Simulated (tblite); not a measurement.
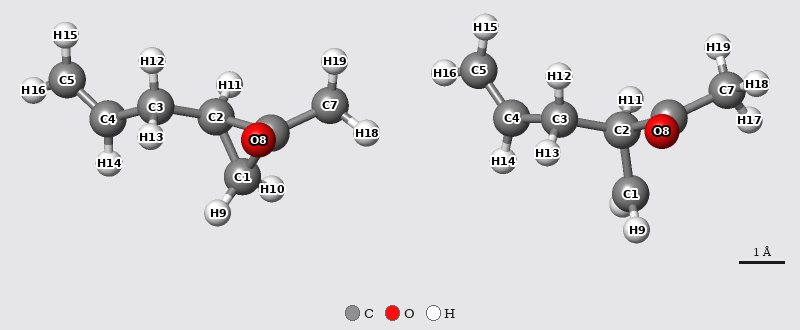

Two geometries of C7H11O (multiplicity 2), drawn at one scale. One is the start of a relaxation, the other its converged end. A ball-and-stick model, seen at a tilt.

Method: GFN2-xTB geometry optimisation, gas phase in tblite 0.8.0. 

Which one is relaxed?

The left one is the relaxed one. After 177 geometry steps the energy has fallen by 12.9 kcal/mol. The largest moves after the best rigid fit, 1.29 Å, are those of H atoms. By element the largest moves are H 1.29 Å, C 0.58 Å, O 0.24 Å. Some distances before and after: C–C 2.452 → 1.582 Å, C–C 1.531 → 1.642 Å, C–C 1.508 → 1.461 Å, C–C 1.538 → 1.501 Å. Among the angles between lasting bonds that change: C–C–C 107.6° → 61.0°, C–C–H 109.7° → 118.4°, C–C–C 112.8° → 121.0°.

The GFN2-xTB geometry optimisation behind this (19 atoms in its input) took 1.4 s on one thread of Intel Xeon at 2.7 GHz, with a peak memory of 0.18 GiB. The host was shared with other jobs, which can slow a run.
